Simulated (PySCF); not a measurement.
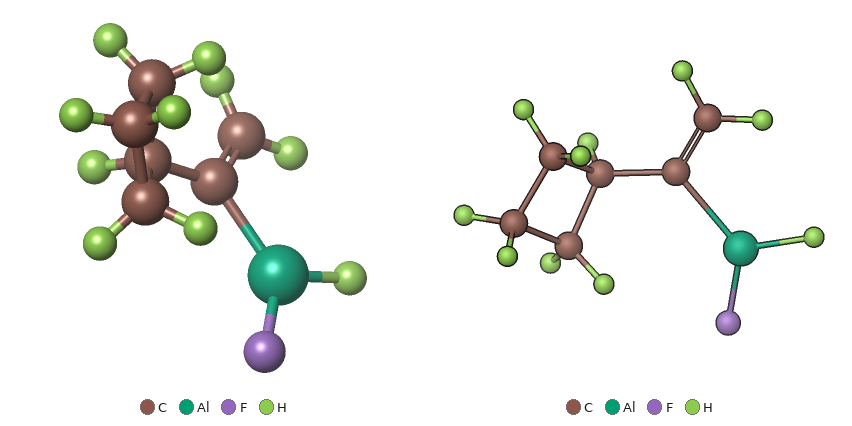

The same structure drawn twice, from different directions.

The geometry was computed by an optimisation with GFN2-xTB. No frequency run is at hand to confirm it as a minimum.

What is the molecular formula?

C6H10AlF, 18 atoms: 6 carbon, 10 hydrogen, 1 aluminium and 1 fluorine.

What is the point group of this geometry?

C1.

Name functional groups in it.

Among them: alkene.

How many bonds of each kind are drawn?

9 C–H, 6 C–C, 1 C–Al, 1 Al–F, 1 Al–H.

The parts below concern this one geometry. Atoms keep their numbers from picture to picture.

**Shape**

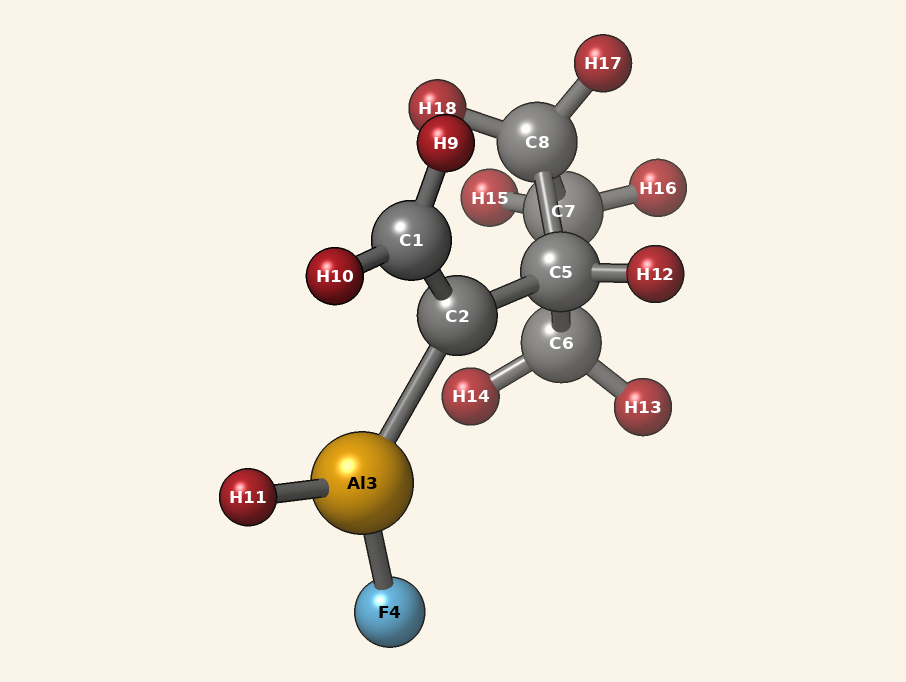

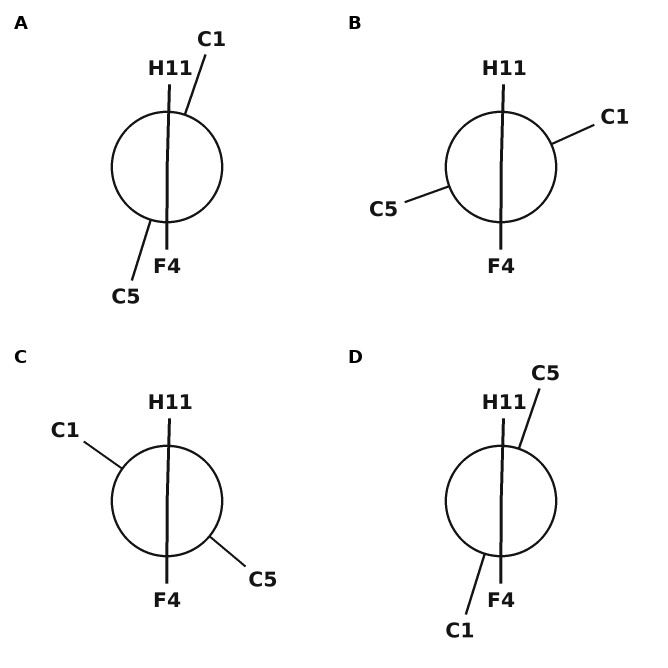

Atoms fade into the background with distance from the viewer. Bonds that would overlap in a projection are set slightly apart. No frequency run is at hand to confirm it as a minimum.

Which Newman projection shows the view along Al3–C2, with Al3 in front?

A. The torsion angle F4–Al3–C2–C5 is 10°, synperiplanar (eclipsed).

**Dipole moment**

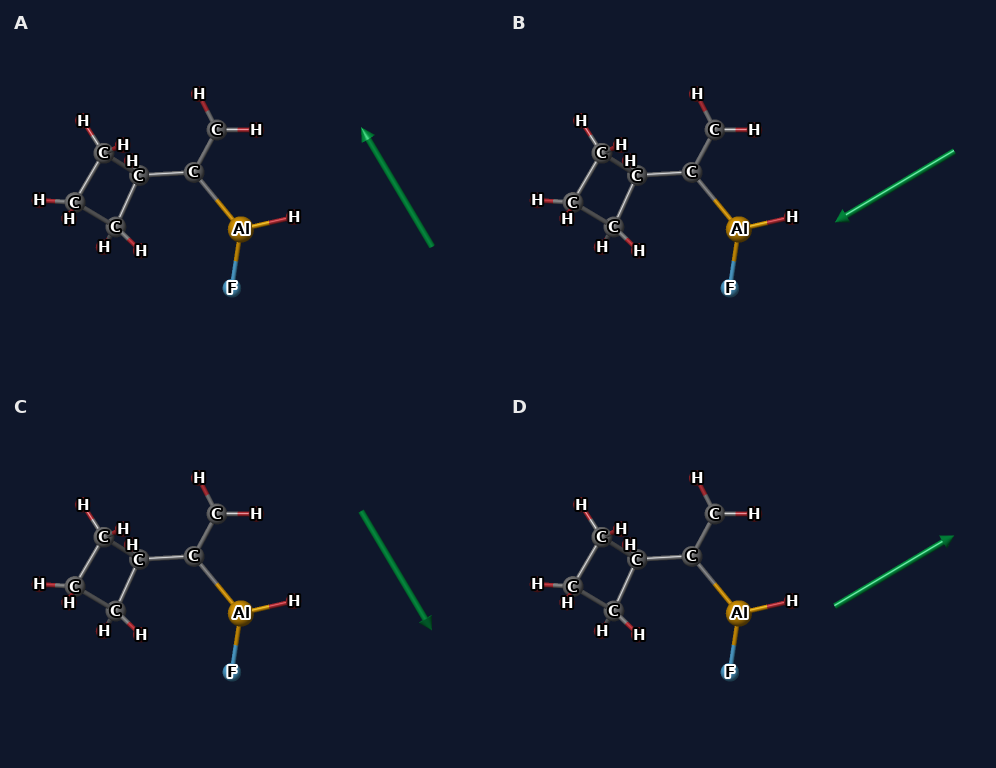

The same molecule four times, each with an arrow. No frequency run is at hand to confirm it as a minimum. Method: PBE0/def2-SVPD, gas phase (PySCF 2.14.0).

Which arrow points along the dipole moment, from the negative to the positive end?

A. The dipole moment is 2.21 D.

**Excitation**

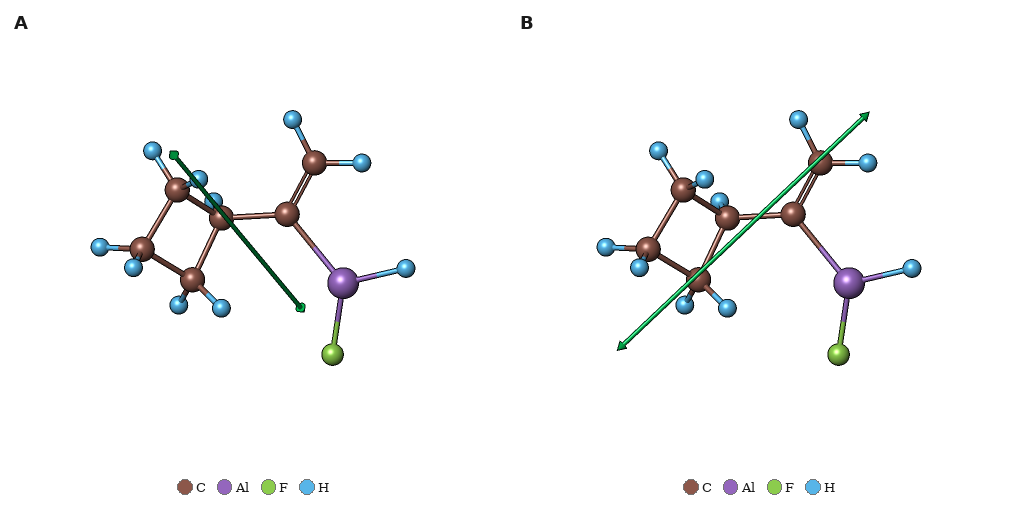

The double arrows show the directions of two transition dipoles from the ground state (lengths mean nothing). No frequency run is at hand to confirm it as a minimum. Properties computed with TDDFT PBE0/def2-SVPD, vertical, gas phase, core orbitals frozen in the response (PySCF 2.14.0).

One belongs to singlet state 5 and one to singlet state 6. Which is which?

A: state 5, 6.53 eV (190 nm), oscillator strength 0.025, mainly HOMO → LUMO+1 (weight 0.79).
B: state 6, 6.73 eV (184 nm), oscillator strength 0.018, of mixed character, with the largest part HOMO−3 → LUMO (weight 0.49).

**Polarisability**

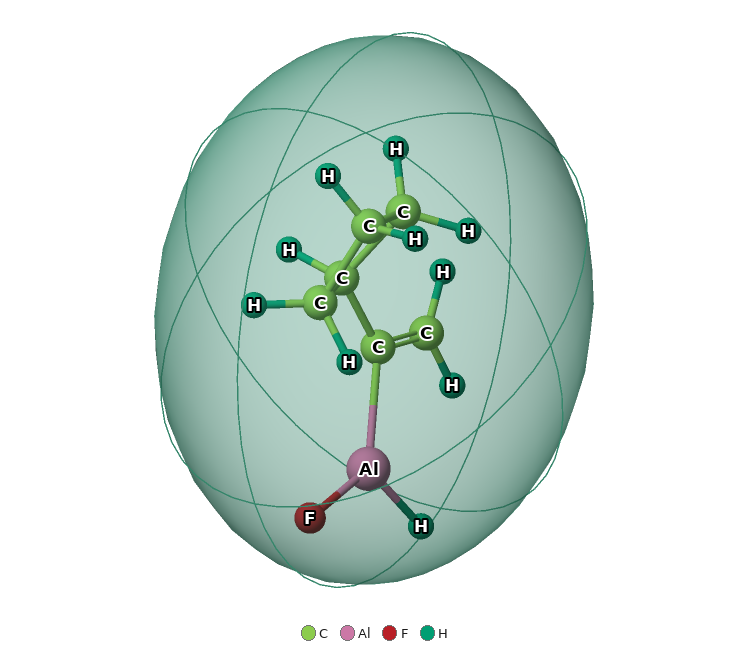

The ellipsoid shows the static dipole polarisability: its half-axes are proportional to the principal values. No frequency run is at hand to confirm it as a minimum. Level of theory: PBE0/def2-SVPD (PySCF 2.14.0).

Give the principal values, the mean and the anisotropy.

Principal values 73.3, 98.8, 104.9 bohr³; mean 92.4 bohr³ (13.69 Å³); anisotropy 29.0 bohr³, so the longest axis is 1.43 times the shortest.

The geometry is semi-empirical. Around Al such bond lengths and angles can be off by a tenth of an ångström or more and by several degrees, and values that hang on the shape move with them.

Run time: the TDDFT PBE0/def2-SVPD run behind this (18 atoms in its input) took 64 s of wall time on one thread of Arm Neoverse V1, with a peak memory of 1 GiB. The host was shared with other jobs.
